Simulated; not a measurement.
# C₂H₇GaO₂: what the fields show

Input file:

```
crystal:
  periodic: [false, false, false]
  atoms:
    - { symbol: C, position_ang: [-0.7597, 0.4603, 1.2267] }
    - { symbol: O, position_ang: [-0.005, 1.4649, 0.5844] }
    - { symbol: C, position_ang: [0.3792, 0.925, -0.6519] }
    - { symbol: Ga, position_ang: [1.633, -0.9011, -0.5354] }
    - { symbol: O, position_ang: [-0.2293, -1.6297, -1.5677] }
    - { symbol: H, position_ang: [-0.2358, -0.4117, 1.4207] }
    - { symbol: H, position_ang: [-1.1229, 0.9144, 2.1928] }
    - { symbol: H, position_ang: [-1.6759, 0.2969, 0.6012] }
    - { symbol: H, position_ang: [1.5235, 0.9688, -0.6584] }
    - { symbol: H, position_ang: [-0.0162, 1.5171, -1.4486] }
    - { symbol: H, position_ang: [1.6128, -1.7636, -0.0841] }
    - { symbol: H, position_ang: [-0.71196, -1.05169, -2.2098] }
basis:
  gaussian: { orbitals: def2-SVP }
hamiltonian:
  xc: b3lyp
  dispersion: d4
relax:
  f_tol: 0.015
  max_steps: 40
output:
  orbitals: {}
```

Launched as:

```sh
dft run input.yaml --threads 2 --pin off --max-ram 3072MiB --backend cpu --events-out ev --progress --plain --runs-dir out
```

The fields are those of the relaxed geometry.

Method: RKS B3LYP-D4/def2-SVP.

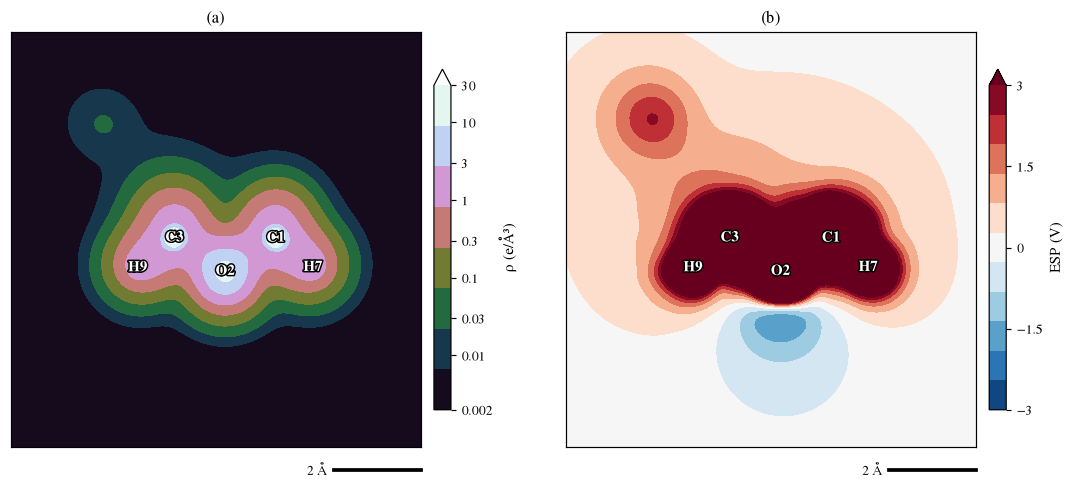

Figure 1. (a) total electron density; (b) molecular electrostatic potential on the plane of atoms C1, O2 and C3.

Read the bonding off the picture.

Answer. The section cuts through C, O and H sites. C–O (1.40 Å): the density is about 2.1 e/Å³ at the midpoint, with its minimum of 1.8 e/Å³ about 0.5 Å from C. C–H (1.10 Å): ρ is about 2 e/Å³ halfway. In this plane, outside the dense part of the molecule, the potential is most negative (−1.9 V) near O2.

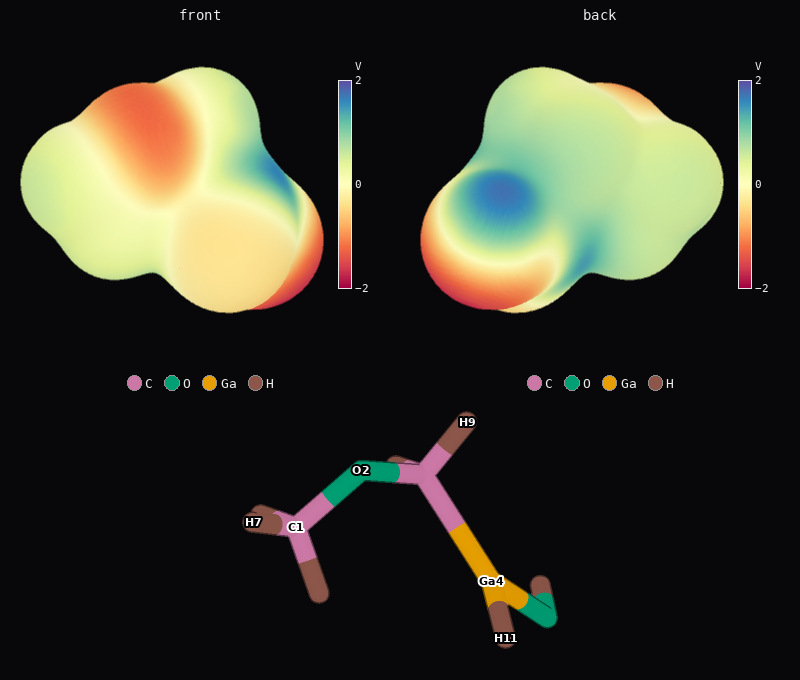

Figure 2. The electrostatic potential painted on the density surface at 0.001 e/bohr³, seen from the front and from behind; the colour scale runs from red (negative) to blue (positive). The bare structure is drawn below in the same view.

Which sites attract a positive test charge, and which a negative one?

Answer. A positive charge is drawn to the negative regions and a negative charge to the positive ones. The most negative region (about −1.7 V, or −39 kcal/mol for a unit charge) lies over O5, the most positive (about +1.7 V, or +39 kcal/mol for a unit charge) over H12. O5 is a likely acceptor of a hydrogen bond.

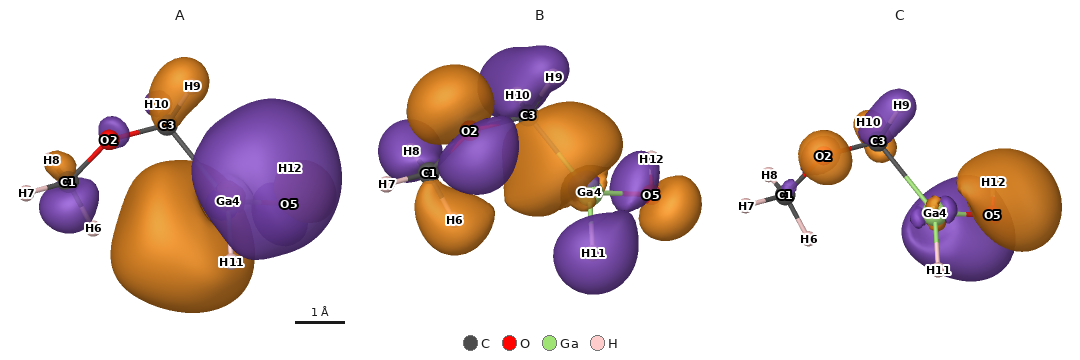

Figure 3. Three frontier orbitals at ±0.08 Å⁻³ᐟ² (orange and purple are the two phases), in no order.

Order the three orbitals by energy and name them.

Answer. C is the HOMO−1 (−8.24 eV). Its weight (Hirshfeld) is mainly on O5 (about 75 %) and Ga4 (about 10 %); largely a lone pair of O5. B is the HOMO (−6.50 eV). Its weight (Hirshfeld) is mainly on O2 (about 40 %), C3 (about 20 %), Ga4 (about 15 %) and O5 (about 5 %). A is the LUMO (−1.02 eV). It lies mainly on Ga4 (about 65 %) and O5 (about 10 %).

What is the HOMO–LUMO gap?

Answer. 5.48 eV between the orbital energies.

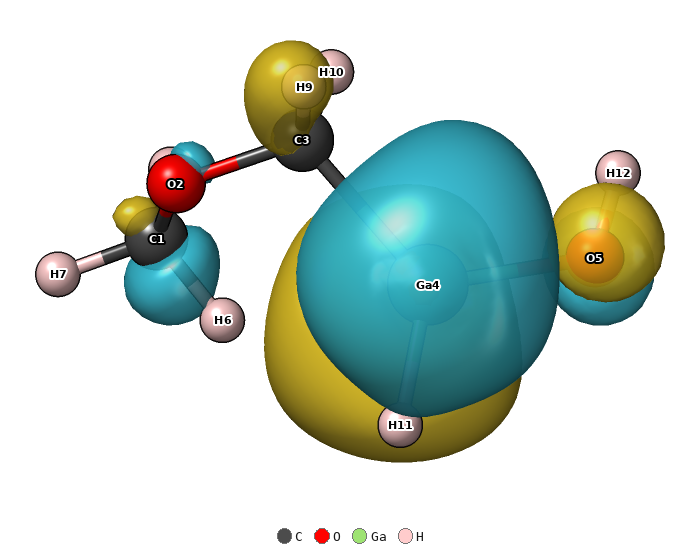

Figure 4. The LUMO at ±0.1 Å⁻³ᐟ² (yellow and cyan are the two phases), seen at a tilt.

What is the character of this orbital?

Answer. By Hirshfeld shares it lies mainly on Ga4 (about 65 %) and O5 (about 10 %). Its energy is −1.02 eV.

The B3LYP-D4/def2-SVP relaxation behind this (12 atoms in its input) took 81 s (wall time) on 2 threads of Arm Neoverse V1, with a peak memory of 0.31 GiB. The host was shared, so the time is rough. The program was a development build.
